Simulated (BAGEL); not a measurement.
# AlSiNH6O (SMILES [NH2][AlH][SiH2]O): HF/STO-3G (density fitting with qzvpp-jkfit)

What is the vertical ionisation energy of AlSiNH6O at HF/STO-3G (density fitting with qzvpp-jkfit)? 

Program for the calculation: BAGEL 1.2.2.

### 1 The molecule

AlSiNH6O has 10 atoms, charge 0, and is taken as a singlet. SMILES: `[NH2][AlH][SiH2]O`. The shape is that of a PBE0-D4/def2-TZVP optimisation. This is one conformer, not always the lowest.

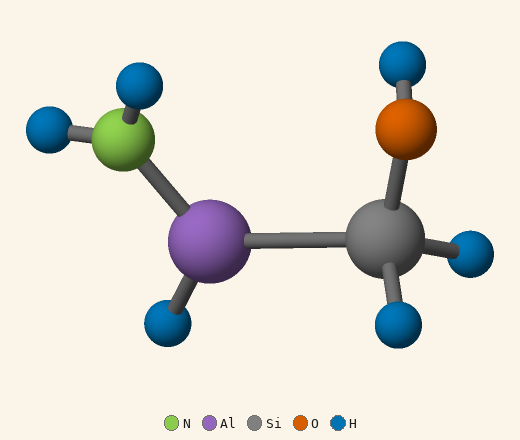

Viewed from a chosen angle; nitrogen green, aluminium purple, silicon grey, oxygen orange, hydrogen blue.

### 2 A single-point energy at HF/STO-3G (density fitting with qzvpp-jkfit)

File hf.json:

```json
{ "bagel": [

{
  "title": "molecule",
  "basis": "sto-3g",
  "df_basis": "qzvpp-jkfit",
  "angstrom": true,
  "geometry": [
    { "atom": "N", "xyz": [   -0.443500,    1.949800,   -0.485900 ] },
    { "atom": "Al", "xyz": [    0.161400,    0.932500,    0.831000 ] },
    { "atom": "Si", "xyz": [    0.498100,   -1.448400,    0.284800 ] },
    { "atom": "O", "xyz": [   -0.117800,   -1.843200,   -1.212400 ] },
    { "atom": "H", "xyz": [   -0.638800,    2.936000,   -0.417000 ] },
    { "atom": "H", "xyz": [   -0.588300,    1.632600,   -1.431200 ] },
    { "atom": "H", "xyz": [    0.407600,    1.632900,    2.235800 ] },
    { "atom": "H", "xyz": [   -0.081900,   -2.341300,    1.338200 ] },
    { "atom": "H", "xyz": [    1.942800,   -1.801100,    0.197600 ] },
    { "atom": "H", "xyz": [   -1.056500,   -1.701000,   -1.337900 ] }
  ]
},
{
  "title": "hf",
  "charge": 0
},
{
  "title": "print",
  "file": "orbitals.molden",
  "orbitals": true
}

]}
```

Command:

```bash
$ BAGEL_NUM_THREADS=1 BAGEL hf.json > hf.out
```

Output:

```text
* using 1 threads per process

  ===============================================================
  ===============================================================

  *** Geometry ***

  { "atom" : "N", "xyz" : [     -0.838094,      3.684588,     -0.918218 ] },
  { "atom" : "Al", "xyz" : [      0.305002,      1.762170,      1.570362 ] },
  { "atom" : "Si", "xyz" : [      0.941273,     -2.737079,      0.538194 ] },
  { "atom" : "O", "xyz" : [     -0.222610,     -3.483143,     -2.291104 ] },
  { "atom" : "H", "xyz" : [     -1.207157,      5.548236,     -0.788016 ] },
  { "atom" : "H", "xyz" : [     -1.111726,      3.085167,     -2.704576 ] },
  { "atom" : "H", "xyz" : [      0.770252,      3.085734,      4.225050 ] },
  { "atom" : "H", "xyz" : [     -0.154769,     -4.424416,      2.528832 ] },
  { "atom" : "H", "xyz" : [      3.671360,     -3.403586,      0.373410 ] },
  { "atom" : "H", "xyz" : [     -1.996496,     -3.214424,     -2.528265 ] },

  Number of auxiliary basis functions:      518

  Since a DF basis is specified, we compute 2- and 3-index integrals:
    o Being stored without compression. Storage requirement is 0.005 GB

  Number of basis functions:       34
  Number of electrons      :       48

    * METHOD: MOLECULE                             0.33

  *** RHF ***

  === Nuclear Repulsion ===
   198.6417286209

      * DIIS with orbital gradients will be used.

  === RHF iteration (sto-3g) ===
      0       -655.61457275          0.01575060           0.04
      1       -655.71130262          0.00444194           0.04
      2       -655.71935546          0.00083494           0.03
      3       -655.71985944          0.00008925           0.04
      4       -655.71986432          0.00002248           0.04
      5       -655.71986475          0.00000574           0.03
      6       -655.71986478          0.00000129           0.04
      7       -655.71986478          0.00000027           0.04
      8       -655.71986478          0.00000006           0.02
      9       -655.71986478          0.00000002           0.04
     10       -655.71986478          0.00000000           0.04
    * SCF iteration converged.

    * Permanent dipole moment:
           (    0.372531,    -0.590461,    -0.330569) a.u.

    * METHOD: HF                                   0.54

    * METHOD: PRINT                                0.00

  ===============================================================
```

Run time: 1.1 s. Hardware: 1 thread of Intel Xeon Platinum 8375C at 2.90GHz (Ice Lake), shared host; peak memory 0.08 GiB.

### 3 The doublet cation, same level

File hf.json:

```json
{ "bagel": [

{
  "title": "molecule",
  "basis": "sto-3g",
  "df_basis": "qzvpp-jkfit",
  "angstrom": true,
  "geometry": [
    { "atom": "N", "xyz": [      -0.443500,       1.949800,      -0.485900 ] },
    { "atom": "Al", "xyz": [       0.161400,       0.932500,       0.831000 ] },
    { "atom": "Si", "xyz": [       0.498100,      -1.448400,       0.284800 ] },
    { "atom": "O", "xyz": [      -0.117800,      -1.843200,      -1.212400 ] },
    { "atom": "H", "xyz": [      -0.638800,       2.936000,      -0.417000 ] },
    { "atom": "H", "xyz": [      -0.588300,       1.632600,      -1.431200 ] },
    { "atom": "H", "xyz": [       0.407600,       1.632900,       2.235800 ] },
    { "atom": "H", "xyz": [      -0.081900,      -2.341300,       1.338200 ] },
    { "atom": "H", "xyz": [       1.942800,      -1.801100,       0.197600 ] },
    { "atom": "H", "xyz": [      -1.056500,      -1.701000,      -1.337900 ] }
  ]
},

{ "title": "uhf", "charge": 1, "nopen": 1 },

{ "title": "print", "file": "orbitals.molden", "orbitals": true }

]}
```

Command:

```bash
$ BAGEL_NUM_THREADS=1 BAGEL hf.json > hf.out
```

Output:

```text
* using 1 threads per process

  ===============================================================
  ===============================================================

  *** Geometry ***

  { "atom" : "N", "xyz" : [     -0.838094,      3.684588,     -0.918218 ] },
  { "atom" : "Al", "xyz" : [      0.305002,      1.762170,      1.570362 ] },
  { "atom" : "Si", "xyz" : [      0.941273,     -2.737079,      0.538194 ] },
  { "atom" : "O", "xyz" : [     -0.222610,     -3.483143,     -2.291104 ] },
  { "atom" : "H", "xyz" : [     -1.207157,      5.548236,     -0.788016 ] },
  { "atom" : "H", "xyz" : [     -1.111726,      3.085167,     -2.704576 ] },
  { "atom" : "H", "xyz" : [      0.770252,      3.085734,      4.225050 ] },
  { "atom" : "H", "xyz" : [     -0.154769,     -4.424416,      2.528832 ] },
  { "atom" : "H", "xyz" : [      3.671360,     -3.403586,      0.373410 ] },
  { "atom" : "H", "xyz" : [     -1.996496,     -3.214424,     -2.528265 ] },

  Number of auxiliary basis functions:      518

  Since a DF basis is specified, we compute 2- and 3-index integrals:
    o Being stored without compression. Storage requirement is 0.005 GB

  Number of basis functions:       34
  Number of electrons      :       48

    * METHOD: MOLECULE                             0.34

  *** Open-shell HF ***

  === Nuclear Repulsion ===
   198.6417286209

      * DIIS with orbital gradients will be used.

  === UHF iteration (sto-3g) ===
      0       -655.35983941          0.03366024           0.08
      1       -655.47085400          0.01615917           0.06
      2       -655.49160089          0.00659653           0.06
      3       -655.49719612          0.00197250           0.07
      4       -655.49940619          0.00186906           0.06
      5       -655.50284269          0.00189158           0.06
      6       -655.50712309          0.00175125           0.08
      7       -655.51157619          0.00130463           0.06
      8       -655.51221635          0.00181537           0.06
      9       -655.50939618          0.00196095           0.08
     10       -655.50919478          0.00202992           0.06
     11       -655.51348484          0.00304858           0.06
     12       -655.51515051          0.00055798           0.07
     13       -655.51549777          0.00042760           0.06
     14       -655.51579139          0.00069732           0.06
     15       -655.51602797          0.00020950           0.07
     16       -655.51607371          0.00007725           0.06
     17       -655.51607705          0.00003215           0.07
     18       -655.51607805          0.00002116           0.06
     19       -655.51607862          0.00000407           0.06
     20       -655.51607863          0.00000218           0.07
     21       -655.51607864          0.00000164           0.06
     22       -655.51607864          0.00000126           0.06
     23       -655.51607865          0.00000065           0.07
     24       -655.51607865          0.00000018           0.06
     25       -655.51607865          0.00000010           0.06
     26       -655.51607865          0.00000006           0.07
     27       -655.51607865          0.00000001           0.06
     28       -655.51607865          0.00000001           0.06
    * SCF iteration converged.

    * S^2 (UHF) is 0.7633

    * Permanent dipole moment:
           (    0.690773,     1.272766,     0.464618) a.u.

    * METHOD: UHF                                  2.03

    * METHOD: PRINT                                0.00

  ===============================================================
```

It took 2.6 s on 1 thread of Intel Xeon Platinum 8375C at 2.90GHz (Ice Lake), shared host; peak memory 0.08 GiB.

### 4 Results

Level: HF/STO-3G (density fitting with qzvpp-jkfit).

| quantity | value |
| --- | --- |
| singlet AlSiNH6O: total energy | -655.71986 Eh |
| singlet AlSiNH6O: dipole moment | 1.96 D |
| singlet AlSiNH6O: HOMO energy | -6.74 eV |
| singlet AlSiNH6O: LUMO energy | 9.07 eV |
| singlet AlSiNH6O: HOMO–LUMO gap | 15.80 eV |
| doublet cation: total energy | -655.51608 Eh |
| doublet cation: ⟨S²⟩ | 0.763 |
| vertical ionisation energy (to the doublet cation) | 5.545 eV |

What this shows: Removing an electron at fixed nuclei costs 5.55 eV (535 kJ/mol). −ε(HOMO) before ionisation, 6.74 eV, is 1.19 eV above this ionisation energy. In a minimal basis such a difference can be off by several eV, whatever the method.
